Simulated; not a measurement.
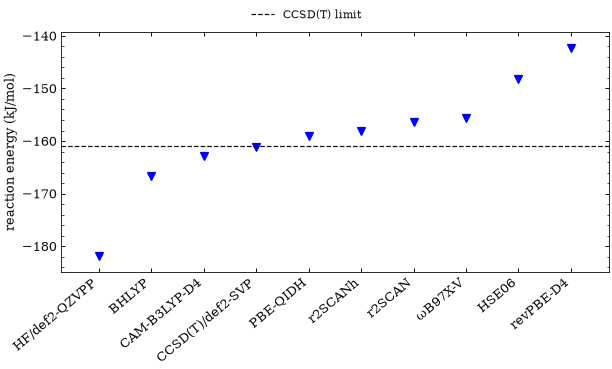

Electronic reaction energy of CH₃F₃Si (FC[SiH](F)F) + SiH₄O₃ (O[SiH](O)O) → Si₂H₄O₃F₂ (O[SiH](O)O[SiH](F)F) + CH₃F (CF) (SMILES in brackets) at several levels (functionals in def2-TZVPP unless a basis is named), isolated molecules at PBE0-D4 triple-zeta geometries, minima by their frequencies, no zero-point or thermal terms. The line is frozen-core CCSD(T) at the basis limit (MP2 extrapolated from triple and quadruple zeta, plus CCSD(T) less MP2 in a smaller set). PBE-QIDH holds a correlation term that converges slowly with the basis, so part of the distance to the limit is basis error. No dispersion term is added to BHLYP, PBE-QIDH, r2SCANh, r2SCAN and HSE06. The distance of CCSD(T)/def2-SVP to the limit includes basis error.

What range do the values span, the line included?

Answer. From −181.8 kJ/mol (HF/def2-QZVPP) to −142.4 kJ/mol (revPBE-D4).

What do zero-point energy and temperature add?

Answer. Zero-point change 3.4 kJ/mol; at 298.15 K and 1 bar the CCSD(T) limit plus thermal terms gives an enthalpy of reaction of −156.7 and a free energy of −156.8 kJ/mol (harmonic PBE0-D4 modes, ideal gas).

Note: one conformer of each flexible molecule.
